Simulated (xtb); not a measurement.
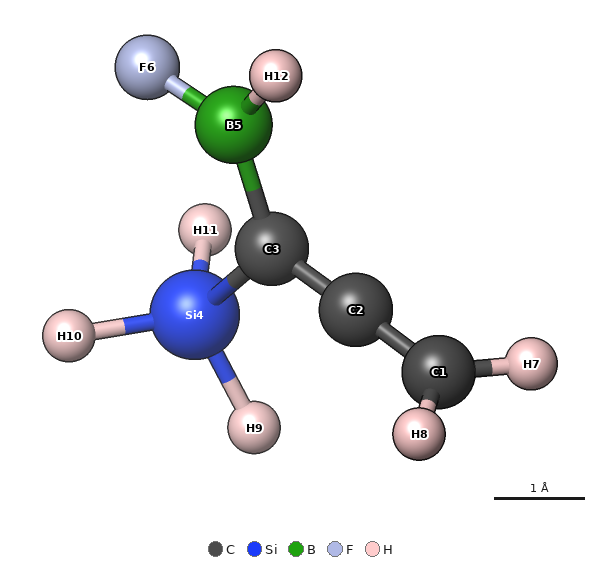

Fig. 1: The starting structure (ball-and-stick view, seen at a tilt; atoms are numbered from 1 in the order of the input). Bond lengths as drawn: B–C 1.54 Å, B–F 1.32 Å, B–H 1.18 Å, C–C 1.29 to 1.31 Å, C–H 1.08 Å, C–Si 1.90 Å and H–Si 1.46 to 1.47 Å.

# Molecular dynamics, with input and output: C₃H₆BFSi (charge −1) (part 1 of 2)

C₃H₆BFSi, charge −1, multiplicity 2, computed with GFN1-xTB, GBSA solvent dmso (xtb 6.7.1 later snapshot).

The geometry was optimised with GFN2-xTB.

Output:
```
* xtb version 6.7.1
   ID    Z sym.   atoms
    1    6 C      1-3
    2   14 Si     4
    3    5 B      5
    4    9 F      6
    5    1 H      7-12

           -------------------------------------------------
          |                Calculation Setup                |
           -------------------------------------------------

          program call               : xtb mol.xyz -c -1 -u 1 --gfn 1 --input xtb.inp --gbsa dmso bar1M --md
          coordinate file            : mol.xyz
          omp threads                :                     1

           -------------------------------------------------
          |                 G F N 1 - x T B                 |
           -------------------------------------------------

      * Hamiltonian:
        H0-scaling (s, p, d)           1.850000    2.250000    2.000000
        zeta-weighting                 0.000000
      * Dispersion:
        s8                             2.400000
        a1                             0.630000
        a2                             5.000000
        s9                             0.000000
      * Repulsion:
        kExp                           1.500000
        rExp                           1.000000
      * Coulomb:
        alpha                          2.000000
        third order                    atomic
        anisotropic                    false
      * Halogen bond correction:
        rad-scale                      1.300000
        damping                        0.440000

      * Solvation model:               GBSA
        Solvent                        dmso
        Parameter file                 internal GFN1-xTB/GBSA
        Dielectric constant                4.7200E+01
        Reference state                gsolv [1 bar gas/1 M solution]
        Free energy shift                  7.2761E-03 Eh       4.5658E+00 kcal/mol
        Temperature                        3.0000E+02 K
        Density                            1.1000E+00 kg/L
        Solvent mass                       7.8130E+01 g/mol
        Interaction kernel             Still
        Born radius scaling (c1)           1.4775E+00
        Born radii integrator          GBOBC
        Born offset                        1.6583E-02 a0       3.1337E-02 AA
        H-bond correction              true
        Ion screening                  false
        Surface tension                    1.0000E-05 Eh       1.5569E+01 dyn/cm
        Grid points                               230 per atom

          ...................................................
          :                      SETUP                      :
          :.................................................:
          :  # basis functions                  42          :
          :  # atomic orbitals                  41          :
          :  # shells                           25          :
          :  # electrons                        33          :
          :  # halogen bonds                     0          :
          :  max. iterations                   250          :
          :  Hamiltonian                  GFN1-xTB          :
          :  restarted?                      false          :
          :  GBSA solvation                   true          :
          :  PC potential                    false          :
          :  electronic temp.          300.0000000     K    :
          :  accuracy                    1.0000000          :
          :  -> integral cutoff          0.2500000E+02      :
          :  -> integral neglect         0.1000000E-07      :
          :  -> SCF convergence          0.1000000E-05 Eh   :
          :  -> wf. convergence          0.2000000E-04 e    :
          :  Broyden damping             0.4000000          :
          :  net charge                         -1          :
          :  unpaired electrons                  1          :
          ...................................................

 iter      E             dE          RMSdq      gap      omega  full diag
   1    -18.4373313 -0.184373E+02  0.908E+00    1.07       0.0  T
   2    -18.4450196 -0.768832E-02  0.540E+00    1.18       1.0  T
   3    -18.4421891  0.283055E-02  0.992E-01    1.48       1.0  T
   4    -18.4461916 -0.400248E-02  0.642E-01    1.41       1.0  T
   5    -18.4481323 -0.194072E-02  0.212E-01    1.26       1.0  T
   6    -18.4484537 -0.321452E-03  0.330E-02    1.30       1.0  T
   7    -18.4484623 -0.856394E-05  0.291E-03    1.30       9.9  T
   8    -18.4484623 -0.155724E-07  0.118E-03    1.30      24.4  T
   9    -18.4484623 -0.173802E-09  0.344E-04    1.30      84.0  T
  10    -18.4484623 -0.119555E-08  0.128E-04    1.30     226.2  T
  11    -18.4484623 -0.101487E-09  0.289E-05    1.30     999.8  T

   *** convergence criteria satisfied after 11 iterations ***

         #    Occupation            Energy/Eh            Energy/eV
      -------------------------------------------------------------
         1        2.0000           -0.7958138             -21.6552
       ...           ...                  ...                  ...
        11        2.0000           -0.4600696             -12.5191
        12        2.0000           -0.4576066             -12.4521
        13        2.0000           -0.4355913             -11.8530
        14        2.0000           -0.4170492             -11.3485
        15        2.0000           -0.3897327             -10.6052
        16        2.0000           -0.3621721              -9.8552
        17        1.0000           -0.2285498              -6.2192 (HOMO)
        18                         -0.1807580              -4.9187 (LUMO)
        19                         -0.1632147              -4.4413
        20                         -0.1452800              -3.9533
        21                         -0.1444798              -3.9315
        22                         -0.1129228              -3.0728
       ...                                ...                  ...
        41                          1.3853192              37.6965
      -------------------------------------------------------------
                  HL-Gap            0.0477918 Eh            1.3005 eV
             Fermi-level           -0.2500075 Eh           -6.8030 eV

 SCC (total)                   0 d,  0 h,  0 min,  0.015 sec
 SCC setup                      ...        0 min,  0.000 sec (  2.470%)
 Dispersion                     ...        0 min,  0.000 sec (  0.294%)
 classical contributions        ...        0 min,  0.000 sec (  0.199%)
 integral evaluation            ...        0 min,  0.003 sec ( 20.978%)
 iterations                     ...        0 min,  0.005 sec ( 33.617%)
 molecular gradient             ...        0 min,  0.006 sec ( 40.926%)
 printout                       ...        0 min,  0.000 sec (  1.406%)

         :::::::::::::::::::::::::::::::::::::::::::::::::::::
         ::                     SUMMARY                     ::
         :::::::::::::::::::::::::::::::::::::::::::::::::::::
         :: total energy             -18.214332595989 Eh    ::
         :: w/o Gsasa/hb/shift       -18.213973688573 Eh    ::
         :: gradient norm              0.141398698606 Eh/a0 ::
         :: HOMO-LUMO gap              1.300481481800 eV    ::
         ::.................................................::
         :: SCC energy               -18.448462319399 Eh    ::
         :: -> electrostatic           0.117667023047 Eh    ::
         :: -> Gsolv                  -0.079961634463 Eh    ::
         ::    -> Gelec               -0.079602727047 Eh    ::
         ::    -> Gsasa               -0.007595527375 Eh    ::
         ::    -> Ghb                 -0.000039499046 Eh    ::
         ::    -> Gshift               0.007276119005 Eh    ::
         :: repulsion energy           0.238475090954 Eh    ::
         :: dispersion energy         -0.004345367544 Eh    ::
         :: halogen bond corr.         0.000000000000 Eh    ::
         :: add. restraining           0.000000000000 Eh    ::
         :: total charge              -1.000000000000 e     ::
         :::::::::::::::::::::::::::::::::::::::::::::::::::::

           -------------------------------------------------
          |                Property Printout                |
           -------------------------------------------------

    * Orbital Energies and Occupations

         #    Occupation            Energy/Eh            Energy/eV
      -------------------------------------------------------------
         1        2.0000           -0.7958138             -21.6552
       ...           ...                  ...                  ...
         5        2.0000           -0.5479745             -14.9111
         6        2.0000           -0.5181646             -14.1000
         7        2.0000           -0.5100581             -13.8794
         8        2.0000           -0.5005958             -13.6219
         9        2.0000           -0.4974693             -13.5368
        10        2.0000           -0.4741048             -12.9010
        11        2.0000           -0.4600696             -12.5191
        12        2.0000           -0.4576066             -12.4521
        13        2.0000           -0.4355913             -11.8530
        14        2.0000           -0.4170492             -11.3485
        15        2.0000           -0.3897327             -10.6052
        16        2.0000           -0.3621721              -9.8552
        17        1.0000           -0.2285498              -6.2192 (HOMO)
        18                         -0.1807580              -4.9187 (LUMO)
        19                         -0.1632147              -4.4413
        20                         -0.1452800              -3.9533
        21                         -0.1444798              -3.9315
        22                         -0.1129228              -3.0728
        23                         -0.0794674              -2.1624
        24                         -0.0501893              -1.3657
        25                         -0.0497151              -1.3528
        26                         -0.0396292              -1.0784
        27                         -0.0342710              -0.9326
        28                         -0.0310740              -0.8456
       ...                                ...                  ...
        41                          1.3853192              37.6965
      -------------------------------------------------------------
                  HL-Gap            0.0477918 Eh            1.3005 eV
             Fermi-level           -0.2500075 Eh           -6.8030 eV

  Mulliken/CM5 charges         n(s)   n(p)   n(d)
     1     -0.18769 -0.28583   1.006  3.182  0.000
     2     -0.09198 -0.09127   1.091  3.001  0.000
     3     -0.24320 -0.14708   1.079  3.164  0.000
     4      0.11341 -0.17329   1.262  2.072  0.553
     5      0.22806 -0.00576   0.907  1.864  0.000
     6     -0.37401 -0.32533   1.810  5.564  0.000
     7     -0.00647  0.04732   1.006  0.000  0.000
     8     -0.00651  0.04727   1.007  0.000  0.000
     9     -0.09095 -0.00605   1.091  0.000  0.000
    10     -0.09291 -0.00803   1.093  0.000  0.000
    11     -0.09176 -0.00650   1.092  0.000  0.000
    12     -0.15598 -0.04545   1.156  0.000  0.000
```

Run time: the xtb run behind this (12 atoms in its input) took 0.67 s of wall time on one thread of Arm Neoverse N1. The command was `xtb mol.xyz -c -1 -u 1 --gfn 1 --input xtb.inp --gbsa dmso bar1M --md > xtb.out 2> xtb.err`. The host was shared with other jobs.
